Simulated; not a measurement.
GaH$_{5}$S (SMILES [SH2+][GaH3-])

Input file:

```
crystal:
  periodic: [false, false, false]
  atoms:
    - { symbol: S, position_ang: [-0.5725, -1.29, 0.1047] }
    - { symbol: Ga, position_ang: [0.0861, 0.8564, -0.0905] }
    - { symbol: H, position_ang: [-0.2492, -1.7568, 1.2834] }
    - { symbol: H, position_ang: [-0.0154, -1.9831, -0.928] }
    - { symbol: H, position_ang: [-0.382, 1.4571, -1.5225] }
    - { symbol: H, position_ang: [-0.5302, 1.756, 1.1063] }
    - { symbol: H, position_ang: [1.7244, 0.8923, 0.0009] }
basis:
  gaussian: { orbitals: def2-SVP }
hamiltonian:
  xc: pbe
  dispersion: d4
relax:
  f_tol: 0.015
  max_steps: 40
output:
  orbitals: {}
```

Run with:

```sh
dft run input.yaml --threads 1 --pin off --max-ram 2048MiB --backend cpu --events-out ev --progress --plain --runs-dir out
```

The fields are those of the relaxed geometry.

All numbers below come from an electronic-structure code, RKS PBE-D4/def2-SVP.

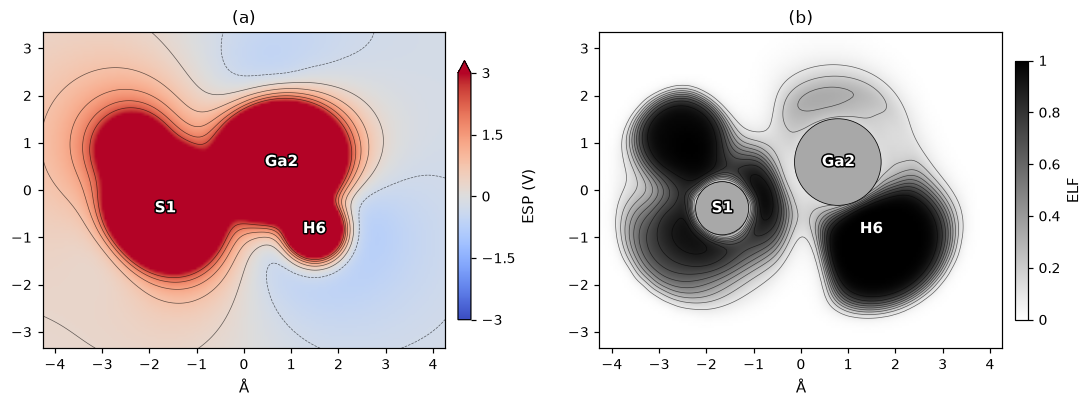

Figure 1. (a) molecular electrostatic potential; (b) electron localisation function on the plane of atoms S1, Ga2 and H6. Grey discs cover the atomic cores in the ELF map.

Q: What does the map show?

A:
- The plane passes through S, Ga and H nuclei.
- Ga–S (2.64 Å): the ELF peaks at about 0.95 in the valence shell of S, 0.9 Å from its nucleus, and is about 0.50 at the midpoint.
- Ga–H (1.58 Å): the ELF climbs to about 1 towards the hydrogen.
- The ELF also peaks beside S1, away from the bonds: lone-pair regions.
- In this plane, outside the dense part of the molecule, the potential is most negative (−0.7 V) near H5 and H6.

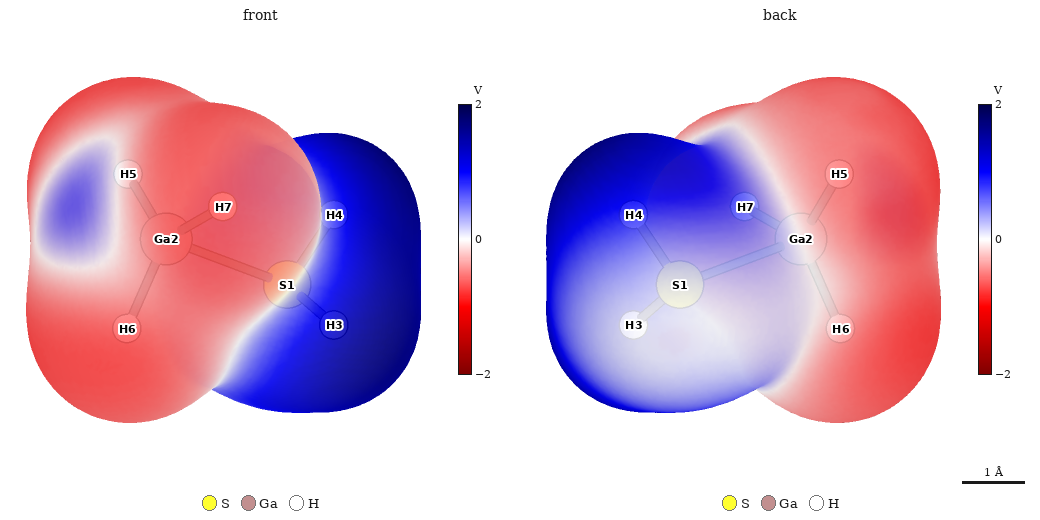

Figure 2. The electrostatic potential painted on the density surface at 0.001 e/bohr³, seen from the front and from behind; red is negative and blue positive.

Q: Where is the surface potential most negative and most positive?

A: The most negative region (about −0.8 V) lies over H5 and H6, the most positive (about +1.7 V) over H3 and H4.

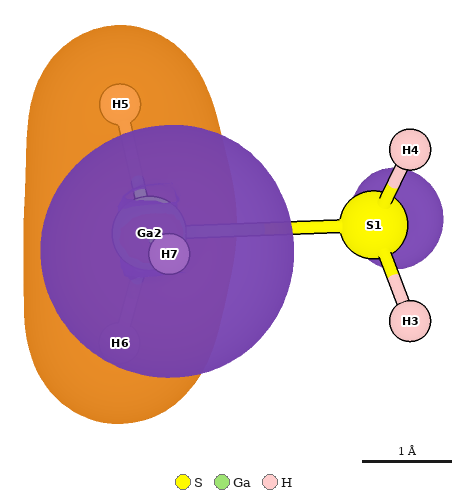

Figure 3. The HOMO at ±0.08 Å⁻³ᐟ² (orange and purple are the two phases), seen across its widest extent.

Q: What is the character of this orbital?

A: It lies mainly on H7 (about 40 %), Ga2 (about 40 %), H5 (about 10 %) and H6 (about 10 %). Its energy is −6.56 eV.

Cost: the PBE-D4/def2-SVP relaxation behind this (7 atoms in its input) took 12 s (wall time) on one thread (processor not recorded). The program was a development build.
